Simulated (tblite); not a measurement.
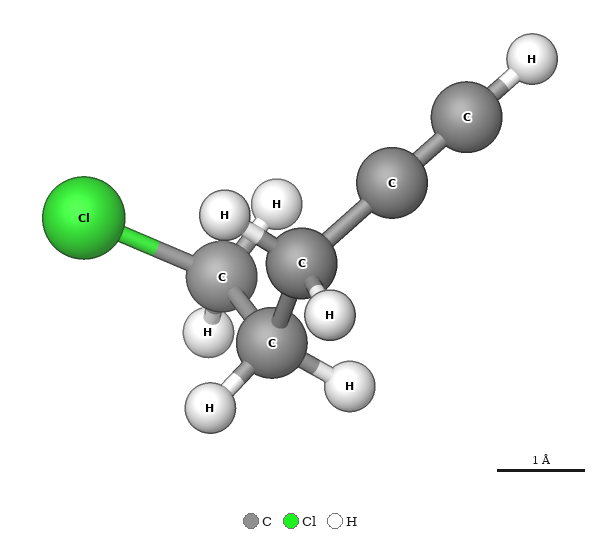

*The input geometry (ball-and-stick view, seen at a tilt).*

# Molecular dynamics of C$_{5}$H$_{7}$Cl

C$_{5}$H$_{7}$Cl (5-chloro-1-pentyne), SMILES C#CCCCCl, computed with GFN2-xTB Langevin dynamics, gas phase (tblite 0.8.0).

**Log**
```
t/fs     T/K   E - E0/eV
     0.0    380.7     0.0000
   525.0    256.9     0.3072
  1050.0    271.3     0.5956
  1575.0    385.6     0.3048
  2100.0    243.4     0.2887
  2625.0    155.1     0.5604
  3150.0    356.3     0.4743
  3675.0    283.0     0.4939
  4200.0    291.9     0.4329
  4725.0    233.2     0.4353
  5250.0    235.7     0.4137
  5775.0    303.1     0.2893
  6300.0    210.7     0.3487
  6825.0    256.1     0.3685
  7350.0    179.0     0.5029
  7875.0    315.9     0.3476
  8400.0    259.9     0.3408
  8925.0    343.1     0.2446
  9450.0    393.6     0.3043
  9975.0    229.0     0.3570
 10500.0    271.7     0.3991
 11025.0    278.1     0.5132
 11550.0    379.0     0.3385
 12075.0    293.0     0.3931
 12600.0    241.4     0.4130
```

**Trajectory as extended XYZ (Å, eV, eV/Å), 8 of the 25 frames kept, from step=0 to step=8400**
```
13
Properties=species:S:1:pos:R:3:forces:R:3 step=0 time_fs=0.0 energy=-510.29877 temperature=380.7
C     2.1469    1.2973    0.5651    0.0020   0.0010  -0.0010
C     1.4985    0.3099    0.3744   -0.0020  -0.0020   0.0000
C     0.6893   -0.8663    0.1272    0.0000   0.0010   0.0000
C    -0.5220   -0.5397   -0.7537    0.0000   0.0020   0.0000
C    -1.4821    0.4177   -0.0685   -0.0010   0.0000   0.0000
Cl   -2.2567   -0.3564    1.3443   -0.0010  -0.0010   0.0010
H     2.7296    2.1515    0.7412   -0.0020  -0.0020   0.0000
H     1.3061   -1.6240   -0.3636    0.0000   0.0010   0.0010
H     0.3452   -1.2696    1.0834    0.0010   0.0000   0.0000
H    -0.1831   -0.0701   -1.6807    0.0000  -0.0010  -0.0010
H    -1.0451   -1.4639   -1.0066    0.0020   0.0030   0.0010
H    -0.9555    1.2969    0.3036    0.0010  -0.0020  -0.0010
H    -2.2886    0.7186   -0.7369   -0.0010   0.0000   0.0000
13
Properties=species:S:1:pos:R:3:forces:R:3 step=1050 time_fs=1575.0 energy=-509.99396 temperature=385.6
C     1.5820    0.1406    3.7015   -0.3260   0.1240  -0.8170
C     1.2511    0.1592    2.5535   -0.1810  -0.0940  -0.0200
C     0.9394    0.0280    1.1601   -0.0430  -0.0400  -1.3370
C    -0.3733    0.6740    0.6866   -1.2950   1.0360   1.7990
C    -1.5681   -0.0394    1.3448   -0.1870  -0.3140  -0.0360
Cl   -1.5751   -1.7257    0.7201   -0.4080   0.1050   0.1350
H     1.8014    0.2961    4.6857    0.3320   0.0340   1.2000
H     1.6751    0.5926    0.5795    0.5040  -0.3760   0.0790
H     0.9578   -1.0551    0.8745    0.0240   0.8290   0.1300
H    -0.4979    1.7044    1.1417    0.6280  -0.6370  -0.6610
H    -0.4388    0.7679   -0.4048   -0.0340  -0.3390   0.4220
H    -1.4417   -0.1033    2.4406    0.2750  -0.0640  -0.4260
H    -2.5759    0.4129    1.2077    0.7120  -0.2640  -0.4660
13
Properties=species:S:1:pos:R:3:forces:R:3 step=2450 time_fs=3675.0 energy=-509.80489 temperature=283.0
C     0.2827   -1.9386    3.3584   -0.0690  -0.4050   0.7470
C     0.2694   -1.4779    2.2605   -0.8460   0.1780  -0.8800
C    -0.0118   -0.9518    0.9442   -0.6660   0.3950  -0.8050
C    -1.2892   -0.0107    0.8229    1.3780   0.6870   0.0330
C    -2.5589   -0.8016    0.9119    1.5270  -1.7550   0.9600
Cl   -2.5029   -2.2992   -0.0541    0.0420  -0.6090  -0.6640
H     0.3001   -2.3927    4.3042    0.2190   0.0900   0.0410
H     0.8823   -0.4017    0.6191   -0.2830  -0.0610  -0.1380
H    -0.2585   -1.7705    0.1874    0.7750   0.7550   1.0770
H    -1.3395    0.8490    1.5545    0.2450  -1.0900  -0.3520
H    -1.1647    0.4753   -0.1554   -0.2700  -0.1950   0.0370
H    -2.6355   -1.2373    1.9125   -0.3890   0.5520   0.1400
H    -3.4124   -0.3811    0.5145   -1.6630   1.4570  -0.1960
13
Properties=species:S:1:pos:R:3:forces:R:3 step=3500 time_fs=5250.0 energy=-509.88508 temperature=235.7
C    -1.1877   -2.3720    1.8026   -0.2620  -0.4380   0.8710
C    -0.6339   -1.6264    1.0613   -0.2820  -0.7390  -0.1580
C     0.0041   -0.8254    0.0904    0.6630  -0.2900  -0.7190
C    -0.6524    0.5010   -0.0107    1.0000   1.7230  -1.4060
C    -2.0287    0.3676   -0.5177   -0.3500   0.4030  -1.8390
Cl   -2.0146   -0.2859   -2.2156   -0.2030   0.0730   0.3390
H    -1.5251   -2.9122    2.6287   -0.2830  -0.2320   0.0760
H     0.9774   -0.6607    0.4982    1.1770  -0.0340  -0.1150
H     0.0554   -1.2580   -0.9465   -0.0190   0.0350   1.0480
H    -0.8047    1.0640    0.8919    0.6390   0.0700   0.8050
H     0.0168    1.0832   -0.7179   -0.9270  -0.0710   0.6780
H    -2.5658   -0.3020    0.0953   -0.7890  -0.8180   0.4850
H    -2.5136    1.3272   -0.5839   -0.3640   0.3180  -0.0660
13
Properties=species:S:1:pos:R:3:forces:R:3 step=4900 time_fs=7350.0 energy=-509.79590 temperature=179.0
C    -1.5309   -0.0277    1.0719   -1.9400  -0.4210   0.9760
C    -0.5696   -0.1909    0.3806    0.8100  -0.0830  -1.3000
C     0.6402   -0.3045   -0.5088   -2.9880   1.0930   0.0190
C     0.9630    1.0391   -1.1832    1.7770  -0.7360  -0.4240
C     0.0356    1.3452   -2.3463   -0.6100  -0.0520   0.3170
Cl   -0.0948    0.0652   -3.5746    0.1080  -0.2920  -0.0510
H    -2.4865   -0.0982    1.6476    1.8730   0.3440  -0.9430
H     1.3473   -0.6420    0.1838    1.5650  -0.5680   0.3410
H     0.4129   -0.9571   -1.3628    0.1720  -0.4250   0.6830
H     0.8146    1.8690   -0.4906    0.5630  -0.0230   0.0100
H     2.0682    0.8918   -1.5371   -1.7450   0.8200   0.5000
H    -0.9834    1.4678   -1.9252    0.4010   0.0770  -0.3560
H     0.3432    2.2135   -2.9198    0.0140   0.2670   0.2270
13
Properties=species:S:1:pos:R:3:forces:R:3 step=5950 time_fs=8925.0 energy=-510.05414 temperature=343.1
C    -2.7725    0.7923   -1.4923   -0.7500  -0.5070  -0.4450
C    -1.6392    1.0214   -1.2139    0.8480   0.3710   0.3740
C    -0.3232    1.4204   -0.7491    0.1330  -0.6250  -0.8170
C     0.4044    2.3072   -1.7819   -0.1710  -0.2080   0.5000
C     0.5368    1.6695   -3.1283   -0.2870  -1.3000  -1.1960
Cl    1.5075    0.1051   -3.0348   -0.0790   0.5130   0.1750
H    -3.6709    0.3902   -1.8539   -0.1600   0.1640   0.0610
H    -0.4452    1.9179    0.1987    0.1800   0.2690   0.3520
H     0.2671    0.4920   -0.6187   -0.1860   0.3890   0.0830
H    -0.0472    3.2866   -1.8240   -0.5990   0.2270  -0.3940
H     1.3903    2.5029   -1.4380    1.0990   0.0400   0.5920
H    -0.4374    1.2421   -3.5056    0.8210   0.9760   0.1220
H     1.1221    2.2656   -3.8722   -0.8500  -0.3080   0.5920
13
Properties=species:S:1:pos:R:3:forces:R:3 step=7350 time_fs=11025.0 energy=-509.78562 temperature=278.1
C    -0.4114    0.4474   -2.5926    0.5280   0.6570   0.7480
C     0.1892    0.9987   -1.7159    0.3000  -0.1780  -0.3760
C     1.1968    1.4356   -0.8074   -0.5700   2.2500   1.3850
C     2.0674    2.6369   -1.3425   -0.7220  -1.9080  -0.2890
C     2.5634    2.2827   -2.7481    0.1850   0.3260  -0.0290
Cl    3.8940    1.1201   -2.8129    0.5830  -0.1350   0.3960
H    -1.0325    0.3431   -3.3849   -1.1470  -0.6310  -1.1790
H     0.6809    1.8167    0.1390    0.6910  -0.6160  -0.8580
H     1.8653    0.6646   -0.5934    0.8620  -1.4700   0.5720
H     1.3453    3.4093   -1.4183   -0.1840   1.2530  -0.2300
H     2.8269    2.8376   -0.5837    0.0570   0.1080  -0.5010
H     1.8338    1.7658   -3.3463   -0.9070  -0.0530   0.1090
H     2.8568    3.1382   -3.3478    0.3230   0.3970   0.2530
13
Properties=species:S:1:pos:R:3:forces:R:3 step=8400 time_fs=12600.0 energy=-509.88576 temperature=241.4
C     1.5625    4.6761   -1.0450    0.7010  -0.1550   0.0960
C     2.6792    4.2320   -0.9851    0.1410  -0.3790  -0.4370
C     3.9992    3.6211   -1.2407   -0.1900  -0.5210   1.1660
C     4.8171    4.5505   -2.1103   -0.1670   0.0820  -1.7830
C     4.2594    4.4949   -3.5597    0.7980  -0.4150  -0.4450
Cl    5.2672    3.2445   -4.4879   -0.6140   0.8240   0.2380
H     0.6194    5.1331   -1.0190   -0.0410  -0.0200   0.1170
H     4.5575    3.4083   -0.3075   -0.4130   0.4130  -0.0560
H     3.8500    2.6087   -1.6622    0.0200   0.5150  -0.2680
H     4.5976    5.5702   -1.8774    0.2020   0.7220   0.8890
H     5.9140    4.3805   -2.1057   -0.7660  -0.0490   0.1170
H     3.2513    4.0673   -3.5368    0.1690   0.3530  -0.2000
H     4.2831    5.4901   -4.1091    0.1580  -1.3680   0.5670
```

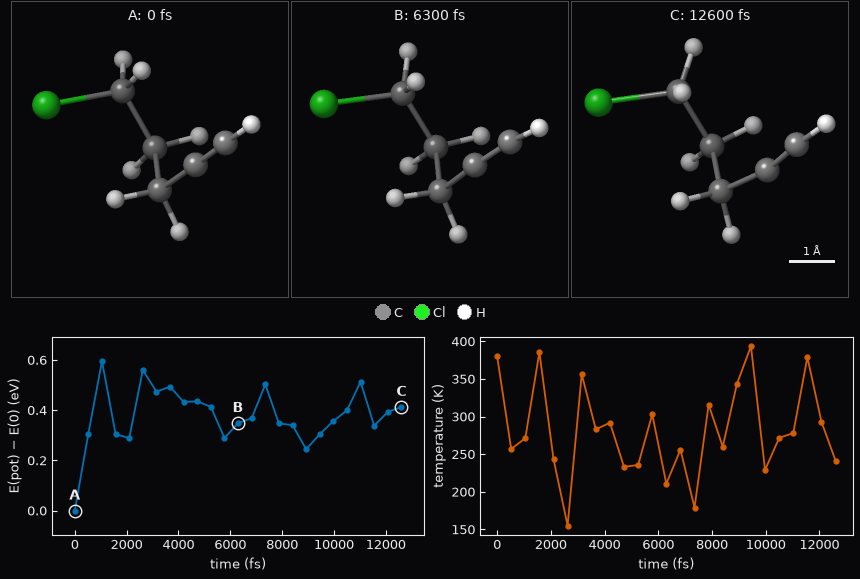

*Frames of the molecular dynamics (ball-and-stick, seen at a tilt) above the curves, on which the letters mark them.*

The trajectory kept here has 25 frames over 12600 fs. The temperature starts at 381 K, ranges from 155 to 394 K and averages 281 K over the second half. The potential energy ends 0.413 eV above its first value. After an unweighted best fit of the last frame on the first, the root-mean-square displacement is 0.36 Å, and Cl6 has moved furthest (0.72 Å).

The run was set up as follows.

**Input file**
```
{"job": {"dt": 1.5, "steps": 8000, "equilibration": 400, "friction": 0.005, "h_mass": 4.0, "temperature": 300, "xc": "GFN2-xTB", "basis": "xTB", "kind": "md"}, "charge": 0, "multiplicity": 1}
C      2.146943     1.297275     0.565063
C      1.498506     0.309950     0.374441
C      0.689318    -0.866348     0.127197
C     -0.521977    -0.539700    -0.753724
C     -1.482103     0.417730    -0.068535
Cl    -2.256744    -0.356421     1.344317
H      2.729559     2.151544     0.741164
H      1.306073    -1.624031    -0.363627
H      0.345221    -1.269592     1.083411
H     -0.183122    -0.070083    -1.680712
H     -1.045118    -1.463877    -1.006638
H     -0.955540     1.296945     0.303581
H     -2.288569     0.718555    -0.736851
```

The first line tells a small driver script what to run in tblite; the rest is the geometry in Å.

Run as:
```bash
OMP_NUM_THREADS=1 python <driver script> task.json out
```

**Key numbers**

- outcome: finished
- mean temperature over the second half: 281 K
- trajectory: 25 frames kept, 12600 fs
- hardware: 1 CPU thread, shared host
- wall time: 44 s
- peak memory: 0.44 GiB

Hardware used: one thread of Arm Neoverse V1. The machine was shared with other jobs.
